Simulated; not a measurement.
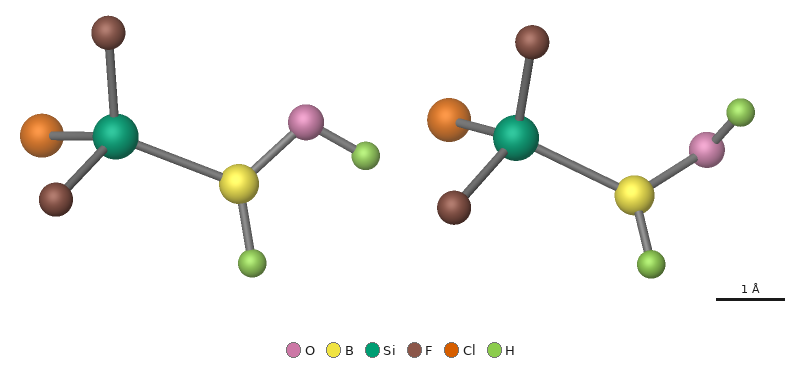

Two geometries of BSiH₂OClF₂, drawn at one scale. One is the start of a relaxation, the other its converged end. Style: ball-and-stick. Shown at a tilt.

Computed with an electronic-structure code, RKS PBE-D4/STO-3G. Set-up: no spin polarisation; force threshold 0.015 eV/Å; at most 40 steps.

Question: Which one is relaxed?

Answer: The left one is the relaxed one. The run was meant to prepare an end point of a later path (torsion) calculation, from a guessed geometry; whether the relaxed structure still is that end point isn't judged here. The largest move after the best rigid fit is that of an H atom, 0.78 Å. By element the largest moves are H 0.78 Å, O 0.76 Å, F 0.40 Å, Cl 0.26 Å, B 0.18 Å, Si 0.10 Å. Among the contacts that change: B–O 1.524 → 1.361 Å, Cl–Si 2.076 → 2.159 Å, F–Si 1.705 → 1.646 Å, B–H 1.152 → 1.184 Å. Among the angles between lasting bonds that change: B–Si–F 108.6° → 117.4°, B–O–H 102.0° → 109.6°, F–Si–Cl 113.8° → 106.3°. Among other motions, groups turn about B–O by about 90°, B–Si by about 35°. Over 26 accepted moves (29 points after the start) the energy falls by 182.0 kJ/mol. Largest force component: 4.3 eV/Å at the start, 0.01 eV/Å at the end. The line search rejected the trial steps at points 14, 16, 26 of the run, counted from 0. The run took 29 s on 1 thread of AMD EPYC 9R45 96-Core Processor (Zen 5), on a shared host, peak memory 0.19 GiB.

Limits of the set-up: STO-3G is a minimal basis, so the numbers are rough.
